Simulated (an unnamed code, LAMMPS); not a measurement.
# Settings and their price: liquid Zr at 2800 K (70 atoms)

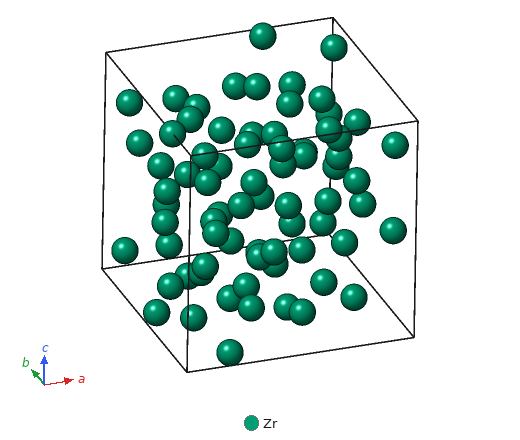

The cell (zirconium teal). Some periodic images of atoms are drawn too.

Density of this cell: 5.96 g/cm³. The cell holds 70 atoms: 70 Zr. Cell: a = 12.118 Å, b = 12.118 Å, c = 12.118 Å, α = 90.0°, β = 90.0°, γ = 90.0°. 70 atoms (70 Zr) placed at random at 5.88 g/cm³, melted at 2800 K for 10 ps at fixed volume with the EAM Zr potential (Mendelev and Ackland, Philos. Mag. Lett. 87, 349 (2007)). Snapshot at the end of a hold of 10 ps at 2800 K and zero pressure.

Geometry: as built.

Reference run: Kohn-Sham DFT, PBE, PAW (set soft_2), plane waves (unnamed code), cutoff 420 eV, k-mesh 2×2×2, cold smearing of 0.15 eV.

| Property | Result |
| --- | --- |
| r.m.s. force component | 1.087 eV/Å |
| pressure | 0.9739 GPa |
| spacing of highest filled and lowest empty level | 0.0044 eV |
| SCF cycles | 11 |
| time | 8.6 min on 4 threads of Arm Neoverse V2, shared host |

Variants, in no order:
A. Γ point alone
B. cutoff 250 eV
C. dispersion D3(BJ)+ATM
D. support functions low

**Question.** Rank the variants by how far their forces lie from the reference's, least first.

D, C, B, A.

```csv
variant,"Δ force, r.m.s. (meV/Å)",share of r.m.s. force (%)
D. support functions low,1.17,0.107
C. dispersion D3(BJ)+ATM,8.07,0.743
B. cutoff 250 eV,38.3,3.52
A. Γ point alone,123,11.4
```

[Logs are printed without paths, hosts, clocks, repeated set-up lines and the standing remarks that a program may print on its own settings, such as how far it seeks lower states.]

[Hosts, paths, dates, database ids (printed as entryN), source tags and the programs' standing remarks are cut or masked in the printed files.]
